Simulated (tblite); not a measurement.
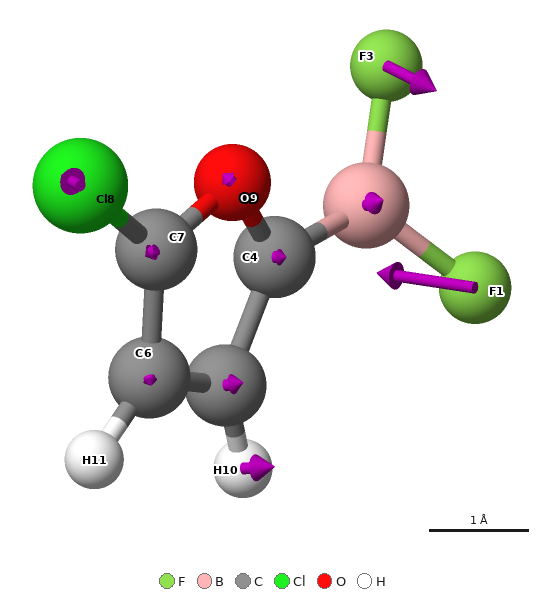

This is a relaxation of C$_{4}$H$_{2}$BClF$_{2}$O. The starting structure is drawn; purple arrows show the displacements, 2 times their true length. The two geometries are superimposed by the best rigid fit.

The picture is a ball-and-stick view, seen from a free direction.

Computed with tblite 0.8.0, GFN2-xTB geometry optimisation, gas phase. 

**Which element moves most?**

Fluorine: up to 0.60 Å, against 0.21 Å for chlorine.

**Describe the change and its energy.**

After 48 geometry steps the energy has fallen by 1.021 eV. An F atom moves most after the best rigid fit: 0.60 Å. By element the largest moves are F 0.60 Å, Cl 0.21 Å, H 0.19 Å, B 0.14 Å, C 0.11 Å, O 0.07 Å. Among the contacts that change: B–F 1.479 → 1.321 Å, B–F 1.440 → 1.315 Å, C–O 1.310 → 1.366 Å, C–Cl 1.750 → 1.694 Å. Bond angles that change, for instance: Cl–C–O 125.1° → 117.9°, F–B–C 119.8° → 124.2°, C–C–O 107.4° → 111.7°. Among other motions, torsion angles change about B–C by about 25°.

Run time: the GFN2-xTB geometry optimisation behind this (11 atoms in its input) took 0.25 s of wall time on one thread of Arm Neoverse V2, with a peak memory of 0.18 GiB. The host was shared, so the time is rough.
